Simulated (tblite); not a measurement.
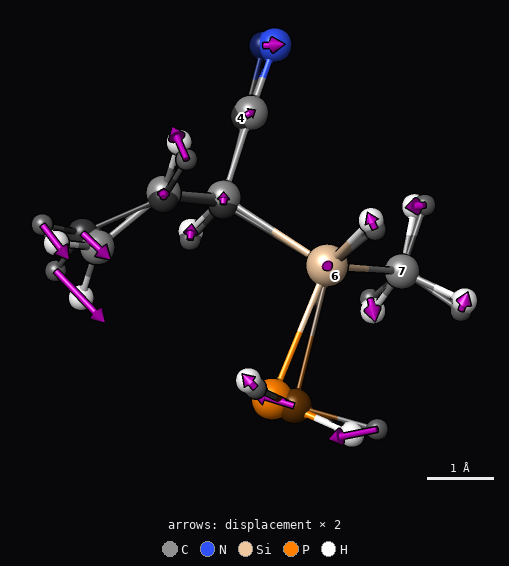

A relaxation of C$_{5}$H$_{10}$NPSi. The starting structure is drawn faded, the final one solid; purple arrows show the displacements, magnified 2 times. The two geometries are superimposed by the best rigid fit.

The picture is a ball-and-stick view, seen at a tilt.

The calculation used GFN2-xTB geometry optimisation, gas phase in tblite 0.8.0. 

Atoms of which element are displaced furthest, and by how much?

Hydrogen: up to 0.59 Å, against 0.36 Å for phosphorus.

What did the optimiser do to the structure, and how much energy did it gain?

The atom that moves furthest after the best rigid fit is an H atom (0.59 Å). By element the largest moves are H 0.59 Å, P 0.36 Å, C 0.32 Å, N 0.19 Å, Si 0.09 Å. Among the contacts that change: C–Si 1.846 → 1.900 Å, C–C 1.464 → 1.427 Å, H–P 1.419 → 1.383 Å, C–N 1.178 → 1.145 Å. Bond angles that change, for instance: P–Si–H 106.7° → 116.3°, C–Si–P 109.0° → 103.1°, C–Si–C 112.2° → 108.7°. Over 89 geometry steps the energy falls by 6.47 kcal/mol.

Time and hardware: the GFN2-xTB geometry optimisation behind this (18 atoms in its input) took 2.9 s (wall time) on one thread of Intel Xeon at 2.5 GHz, with a peak memory of 0.18 GiB. The host was shared with other jobs, which can slow a run.
